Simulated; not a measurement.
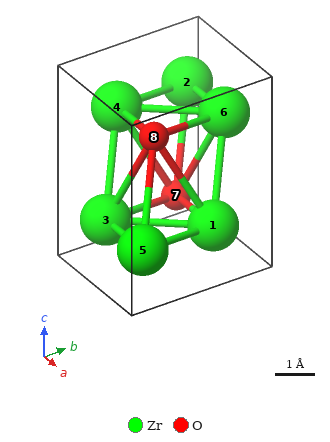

The structure as given in the input (ball-and-stick view of the cell of the calculation, seen at an oblique angle; atoms are numbered from 1 in the order of the input). An atom can appear more than once, as a periodic image. Near neighbours in the periodic cell (some may lie outside the picture): Zr has 4 O at 2.83 to 3.06 Å and 8 Zr at 2.81 to 3.05 Å; O has 12 Zr at 2.83 to 3.06 Å.

**Zr3O: single-point calculation**

Zr3O (P6₃/mmc, 8 atoms in the cell), computed with DFT, r2SCAN, plane waves, PAW, no spin polarisation.

The structure was made by swapping elements on the sites of another compound; it need not be a known phase. Figures and captions count atoms from 1; the log counts them from 0 in places.

## The input
```yaml
crystal:
  lattice:
    - [5.6522200644, 0.0, 0.0]
    - [-2.8261100322, 4.8949661636, 0.0]
    - [0.0, 0.0, 5.1687686496]
  atoms:
    - { symbol: Zr, position: [0.8340208901, 0.6680417803, 0.25] }
    - { symbol: Zr, position: [0.1659791099, 0.8340208901, 0.75] }
    - { symbol: Zr, position: [0.3319582197, 0.1659791099, 0.25] }
    - { symbol: Zr, position: [0.1659791099, 0.3319582197, 0.75] }
    - { symbol: Zr, position: [0.8340208901, 0.1659791099, 0.25] }
    - { symbol: Zr, position: [0.6680417803, 0.8340208901, 0.75] }
    - { symbol: O, position: [0.3333333333, 0.6666666667, 0.25] }
    - { symbol: O, position: [0.6666666667, 0.3333333333, 0.75] }
basis:
  ecutwfc: 500
kpoints:
  mp_grid: { grid: [12, 12, 8] }
hamiltonian:
  xc: r2scan
scf:
  occupations: { method: gaussian, width: 0.05 }
output:
  forces: true
  eigenvalues: true
  stress: true
```

Run as:
```bash
dft run input.yaml --threads 1 --pin off --max-ram 3072MiB --backend cpu --events-out ev --progress --plain --runs-dir out
```

## Output
```
Engine: dft, aarch64-unknown-linux-gnu
Pseudopotentials: kind: paw
Pseudopotential: Zr, paw, valence charge 12, recommended cutoff 500 eV (meta_gga), Zr.paw
Pseudopotential: O, paw, valence charge 6, recommended cutoff 500 eV (meta_gga), O.paw
Functional definition: r2SCAN
  parameter k0 = 0.174
  parameter k1 = 0.065
  parameter a1 = 4.9479
  exchange = r2scan_x(k0 = k0, k1 = k1, a1 = a1)
  correlation = r2scan_c
Crystal: 8 atoms, lattice volume = 143.007 Å³
Basis set: ecut = 500 eV, 3637 PW (Γ), exchange–correlation on 180×180×160 points (64 copies of the dense FFT grid, shifted against one another)
Bands: 51, of which v1, the nominal top of the filled ones, is band 42 counted from 1 (41 counted from 0)
Symmetry: 24 space group operations
Space group: P63/mmc (ITA 194), of the structure as read, at distance tolerance 5.2e-5 Å
k-points: 95 of 1152
Non-local potential: Zr, projectors of the file, l = 0: 3, l = 1: 2, l = 2: 2, l = 3: 2
Non-local potential: O, projectors of the file, l = 0: 2, l = 1: 2, l = 2: 1
PAW form: soft (Blöchl's): semilocal exchange-correlation on the pseudo side does not see the compensation charge
PAW frozen core: Zr, regenerated for the run's functional (the file was generated under x = pbe(κ = 0.804, μ = 0.2195149727645171), c = pbe(β = 0.06672455060314922))
PAW frozen core: O, regenerated for the run's functional (the file was generated under x = pbe(κ = 0.804, μ = 0.2195149727645171), c = pbe(β = 0.06672455060314922))
PAW one-centre angular grid: Zr, 590 points (default); XC on 160 Gauss nodes
PAW one-centre angular grid: O, 302 points (default); XC on 160 Gauss nodes
Initial density: superposition of atomic densities (neutral atoms: chi_scale 0, normalization atom), corrected by the library's trained network
Initial wavefunctions: pseudopotential atomic-orbital guess
Functional: x = r2scan, c = r2scan; τ floored in thin density (d = 2e-4 eV/Å³)
SCF iter   1: F=—  HF=-26300.539930 eV  |F-HF|=—  |Δ(HF+E_count)|=         —  Δρ=1.34e-2  dr2=3.98e-1  dr2_τ=1.30e-1  ethr=1.77e-3  ⟨swp⟩=6.5  Hψ=18855  notcnv=0  defer=9
preconditioner: auto → Kerker (q_TF=auto, 2.497 Å⁻¹)  [metal: Δε(μ)=0.011 eV  Ē_g=4.032 eV  σ=0.050 eV  W_gap=0.12  n_scr=28 (ndim 8)  ℏωp=17.6 eV  f_vac=0.000  D(μ)=9.13/eV (n_scr^D=94)]
SCF iter   2: F=—  HF=-26300.813829 eV  |F-HF|=—  |Δ(HF+E_count)|=   2.74e-1  Δρ=8.12e-3  dr2=6.23e-2  dr2_τ=1.32e-2  ethr=4.74e-4  ⟨swp⟩=2.1  Hψ=7958  notcnv=0  defer=220
SCF iter   3: F=—  HF=-26300.825627 eV  |F-HF|=—  |Δ(HF+E_count)|=   1.18e-2  Δρ=3.99e-3  dr2=2.39e-2  dr2_τ=9.68e-4  ethr=7.42e-5  ⟨swp⟩=2.9  Hψ=7769  notcnv=0  defer=220
SCF iter   4: F=—  HF=-26300.830233 eV  |F-HF|=—  |Δ(HF+E_count)|=   4.61e-3  Δρ=1.23e-3  dr2=2.02e-3  dr2_τ=2.17e-4  ethr=2.84e-5  ⟨swp⟩=2.0  Hψ=6680  notcnv=0  defer=220
SCF iter   5: F=—  HF=-26300.830669 eV  |F-HF|=—  |Δ(HF+E_count)|=   4.36e-4  Δρ=4.41e-4  dr2=3.58e-4  dr2_τ=1.76e-5  ethr=2.40e-6  ⟨swp⟩=2.0  Hψ=6270  notcnv=0  defer=220
SCF iter   6: F=—  HF=-26300.830735 eV  |F-HF|=—  |Δ(HF+E_count)|=   6.55e-5  Δρ=1.05e-4  dr2=3.03e-5  dr2_τ=5.04e-7  ethr=4.26e-7  ⟨swp⟩=2.0  Hψ=6347  notcnv=0  defer=220
SCF iter   7: F=—  HF=-26300.830799 eV  |F-HF|=—  |Δ(HF+E_count)|=   6.39e-5  Δρ=5.41e-5  dr2=4.98e-6  dr2_τ=2.36e-7  ethr=3.61e-8  ⟨swp⟩=2.0  Hψ=6320  notcnv=0  defer=220
SCF iter   8: F=—  HF=-26300.830799 eV  |F-HF|=—  |Δ(HF+E_count)|=   5.48e-7  Δρ=1.41e-5  dr2=3.51e-7  dr2_τ=1.36e-8  ethr=5.93e-9  ⟨swp⟩=2.0  Hψ=6352  notcnv=0  defer=220
SCF iter   9: F=-26300.830799 eV  HF=-26300.830799 eV  |F-HF|=8.77e-9  |Δ(HF+E_count)|=   2.50e-8  Δρ=3.41e-6  dr2=1.84e-8  dr2_τ=9.84e-10  ethr=1.19e-10  ⟨swp⟩=11.1  Hψ=17792  notcnv=0
SCF 1 converged in 9 iterations: F = -26300.830799 eV  dr2 = 1.84e-8
  greatest PAW one-centre occupation: 0.990 electrons in one spin orbital (limit 2), on the Zr atom at site 5 (counted from 0), in its partial waves of l = 0
```

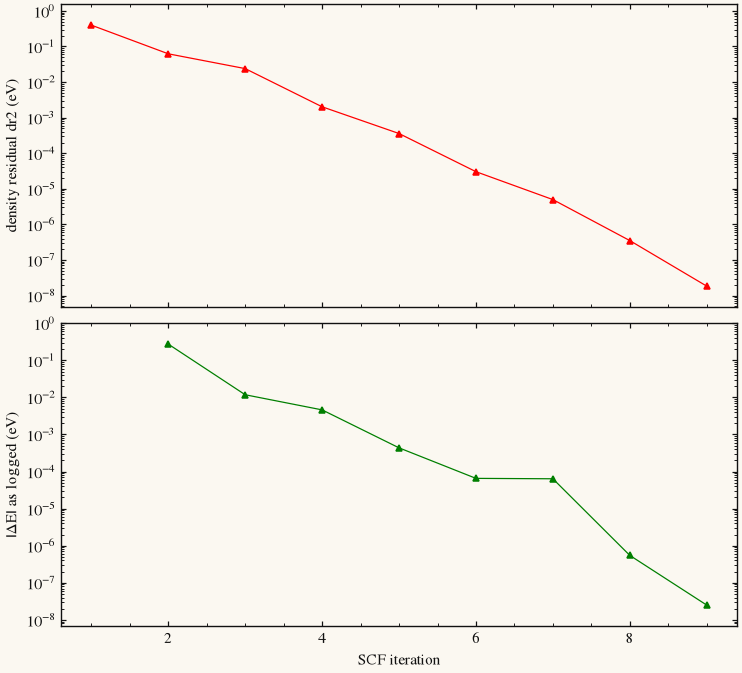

Convergence of the self-consistent field: density residual dr2 and size of the energy change against the SCF iteration. The residual falls at every step.

```
SCF converged after 9 iterations
Free energy (F): -26300.830799 eV
Harris-Foulkes:  -26300.830799 eV  (|F-HF|=8.77e-9)
Internal energy: -26300.819927 eV  (E = F + TS)
E sigma→0 (E₀):  -26300.825363 eV
Entropy (-TS):   -0.010873 eV (-1.359 meV/atom)
Fermi energy:    14.632507 eV
--- Per-component energies (eV) ---
  E_band       = -520.234401
  E_kinetic    = 2355.952166
  E_local      = -4104.139118  (includes V_loc(G=0)·N_el)
  E_nonlocal   = 588.176998
  E_hartree    = 1296.131123
  E_xc         = -1080.478804
  E_vxc        = -1480.231415  (∫ρ·V_xc dr)
  E_paw        = -18147.827592  (= ΣΔE_a)
  E_vpaw       = -562.536745  (= ΣTr[D̂ρ^β])
  E_aug_tail   = 0.001989  (compensation charges beyond the density's cutoff)
  E_vtau       = 90.283271  (kinetic-family band-sum trace: ∫τ·v_τ [+ j·A + Jᵃ·Aᵃ] dr)
  E_ewald      = -7207.584357
  E_core_change = -1.052332  (= ΣΔE_core)
  E_smearing   = -0.010873  (= −TS)
  E_closure    = 0.000000  (closes the sum)
  Σ components = -26300.830799   (vs F -26300.830799, Δ=0.00e0)
--- Forces (eV/Å), atoms counted from 1 ---
  atom   1  Zr     0.00000000     0.01424161     0.00000000
  atom   2  Zr    -0.01233360     0.00712081     0.00000000
  atom   3  Zr    -0.01233360    -0.00712081     0.00000000
  atom   4  Zr     0.00000000    -0.01424161     0.00000000
  atom   5  Zr     0.01233360    -0.00712081     0.00000000
  atom   6  Zr     0.01233360     0.00712081     0.00000000
  atom   7  O     -0.00000000    -0.00000000     0.00000000
  atom   8  O      0.00000000     0.00000000     0.00000000
  max |Σ_I F_I| component: 2.78e-17 eV/Å
--- Stress (GPa, compression-positive) ---
       -0.028292       0.000000       0.000000
       -0.000000      -0.028292       0.000000
        0.000000       0.000000       0.003774
  P = ⅓ Tr σ = -0.0176 GPa (-0.176 kbar)
--- Band table (eV; the first three rows and the last of 95) ---
  k-point 0: bands = ["-35.6880", "-35.5016", "-35.3235", "-35.3235", "-35.2350", "-35.2350", "-14.2110", "-13.9615", "-13.6063", "-13.4652", "-13.4652", "-13.3814", "-13.3814", "-12.9983", "-12.9983", "-12.5316", "-12.4526", "-12.4526", "-12.4186", "-12.2543", "-12.0169", "-12.0169", "-12.0148", "-12.0148", "-4.6729", "-4.6188", "9.7522", "10.2532", "10.2532", "10.3112", "10.4580", "10.4580", "10.5048", "11.7735", "12.2596", "12.3794", "12.7025", "12.7025", "13.2648", "13.2648", "13.4265", "13.4265", "14.4852", "15.4262", "15.4262", "15.7658", "16.3923", "16.4498", "16.4498", "16.5641", "18.1920"]
  k-point 1: bands = ["-35.6811", "-35.5088", "-35.3201", "-35.3201", "-35.2384", "-35.2384", "-14.2050", "-13.9858", "-13.5487", "-13.4902", "-13.4902", "-13.4005", "-13.4005", "-12.9473", "-12.9473", "-12.5213", "-12.4635", "-12.4560", "-12.4560", "-12.2652", "-12.0166", "-12.0166", "-12.0154", "-12.0154", "-4.6673", "-4.6191", "9.8291", "9.9304", "10.2620", "10.2620", "10.4827", "10.4827", "10.9840", "11.5555", "12.3595", "12.5083", "12.7495", "12.7495", "12.8348", "12.8348", "13.8027", "13.8027", "14.6086", "15.0844", "15.0844", "15.2394", "16.5165", "16.6442", "16.6442", "16.7696", "18.4032"]
  k-point 2: bands = ["-35.6612", "-35.5294", "-35.3106", "-35.3106", "-35.2480", "-35.2480", "-14.1875", "-14.0339", "-13.5329", "-13.5329", "-13.4482", "-13.4482", "-13.4052", "-12.8315", "-12.8315", "-12.5900", "-12.4920", "-12.4723", "-12.4723", "-12.2960", "-12.0169", "-12.0169", "-12.0166", "-12.0166", "-4.6539", "-4.6202", "9.6552", "9.9732", "10.2929", "10.2929", "10.5263", "10.5263", "11.2674", "11.4645", "12.4776", "12.4946", "12.4946", "12.8703", "12.8703", "12.9371", "13.9821", "13.9821", "14.3414", "14.3910", "14.3910", "14.8259", "16.8718", "16.8831", "17.2568", "17.2568", "18.0227"]
  k-point 94: bands = ["-35.4445", "-35.4445", "-35.4360", "-35.4360", "-35.2800", "-35.2800", "-13.4239", "-13.4239", "-13.4185", "-13.4185", "-13.4126", "-13.4126", "-12.8780", "-12.8780", "-12.8675", "-12.8675", "-12.6795", "-12.6795", "-12.6244", "-12.6244", "-12.4450", "-12.4450", "-12.2564", "-12.2564", "-4.5396", "-4.5396", "9.4394", "9.4394", "9.7779", "9.7779", "10.2072", "10.2072", "12.3821", "12.3821", "13.7726", "13.7726", "13.8051", "13.8051", "14.1654", "14.1654", "14.8235", "14.8235", "14.8952", "14.8952", "15.4087", "15.4087", "15.6854", "15.6854", "16.7914", "16.7914", "17.4409"]
```

## Summary

| quantity | value |
| --- | --- |
| outcome | converged |
| space group (tolerance 0.01 Å) | P6₃/mmc (194) |
| electrons treated | 84 |
| free energy | −26300.8308 eV |
| Fermi energy | 14.633 eV |
| gap on the k-point mesh | none (metallic) |
| pressure | −0.02 GPa |
| largest force (length of the vector) | 0.014 eV/Å |
| hardware | 1 thread of Arm Neoverse V1, 24 GiB of memory available, shared host |
| wall time | 89 s |
| peak memory | 1.1 GiB |

Settings chosen away from the usual ones: scf.occupations.width set to 0.05 (from 0.1).
